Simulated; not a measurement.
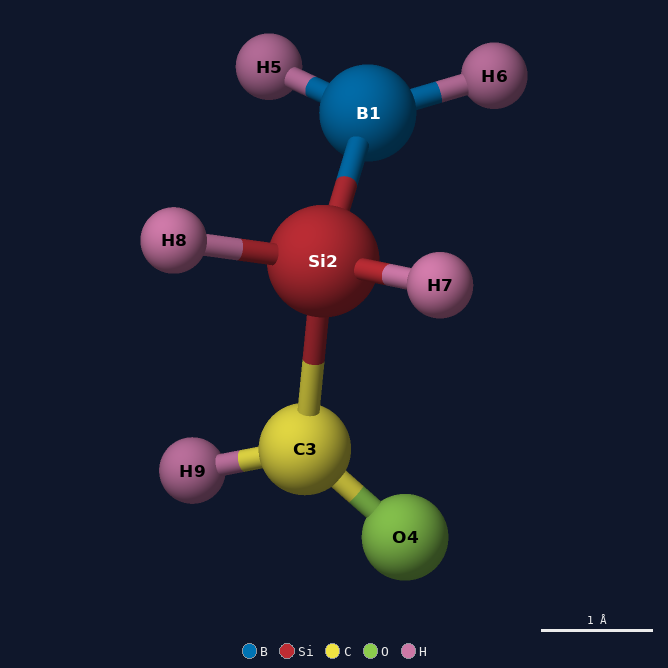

The atoms are numbered. The computed structure is the end point of a PBE-D4/def2-SVP optimisation. No frequency run is at hand to confirm it as a minimum.

Which atoms are bonded, and how long are the bonds?

```tsv
bond	length (Å)
B1–Si2	1.998
B1–H5	1.216
B1–H6	1.215
Si2–C3	1.980
Si2–H7	1.502
Si2–H8	1.508
C3–O4	1.211
C3–H9	1.137
```

Timing: the run behind this (9 atoms in its input) took 23 s of wall time on 2 threads of Arm Neoverse V2. The host was shared, and the program was a development build.
